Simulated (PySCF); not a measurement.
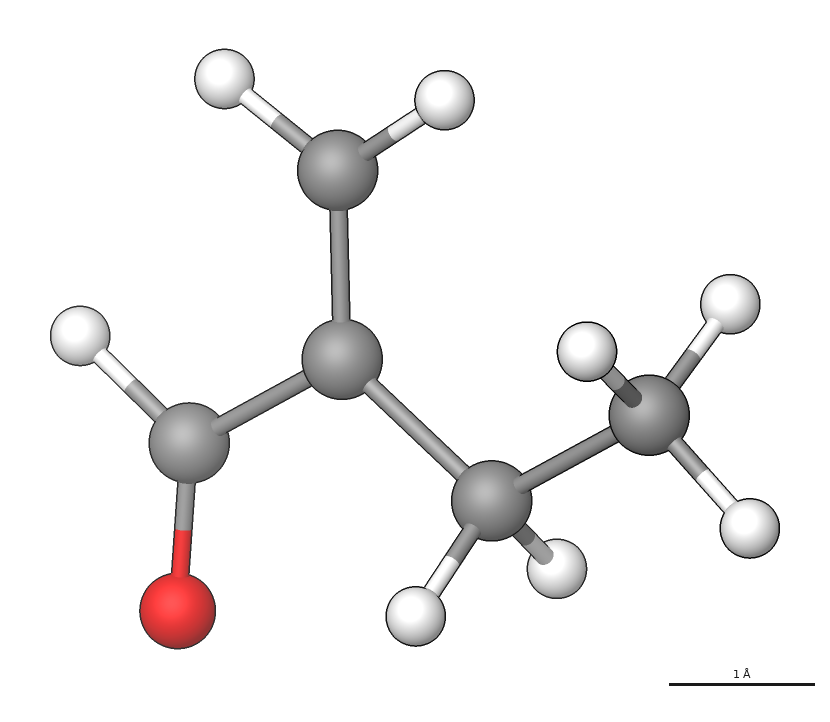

A ball-and-stick model of a molecule. Every bond is drawn as one stick, whatever its order. Colours: carbon grey, oxygen red, hydrogen white.

Geometry: an end point of a reaction path computed with GFN2-xTB.

Description:

The molecule is C₅H₈O. SMILES: `C=C(C=O)CC`. It has no ring. Among its groups: aldehyde, alkene. Coordination: 3 C trigonal planar; 2 C tetrahedral.

Cost: the PBE0/pcSseg-1 NMR shielding run behind this (14 atoms in its input) took 36 s of wall time on one thread (processor not recorded).
